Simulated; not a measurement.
# Mg on the B site in BAs: how the atoms around it move

Mg on the B site in BAs, a crystal with space group F4̄3m: charge state +1, in a supercell of 54 atoms whose total spin moment was set to 2 μB. The atoms were relaxed with r²SCAN.

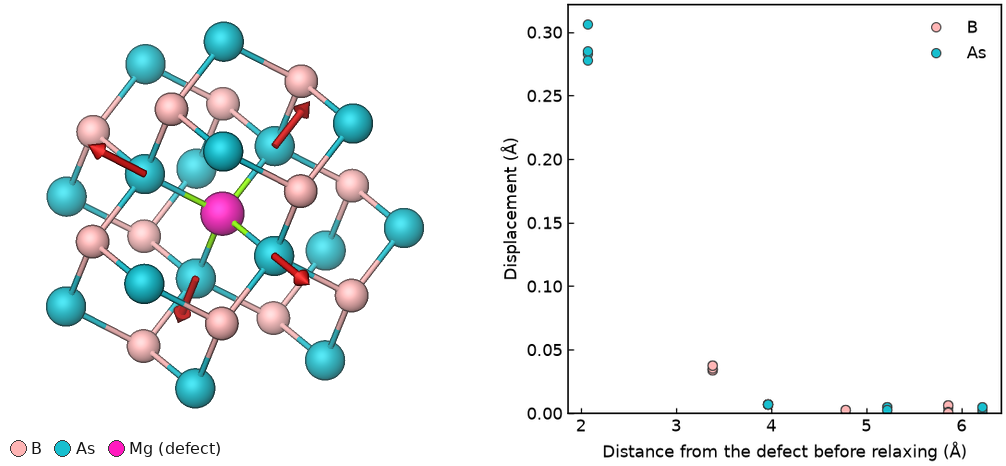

Left: the surroundings of the defect before relaxing, with arrows 5 times as long as the displacements. Right: how far each other atom moves.

The nearest neighbours of the Mg atom are four As. Their distance from it grows from 2.07 to 2.36 Å on average. The largest displacement of another atom is 0.31 Å; beyond 5.1 Å, half the shortest distance between a defect and its periodic image, no atom moves by more than 0.01 Å.

Cost of the run (relaxation of atoms, r2SCAN, spin-polarised, MgB26As27, 54 atoms, charge +1, k-mesh 2×2×2, cutoff 500 eV): 12 min of wall time on 4 threads of Arm Neoverse V2, shared host.
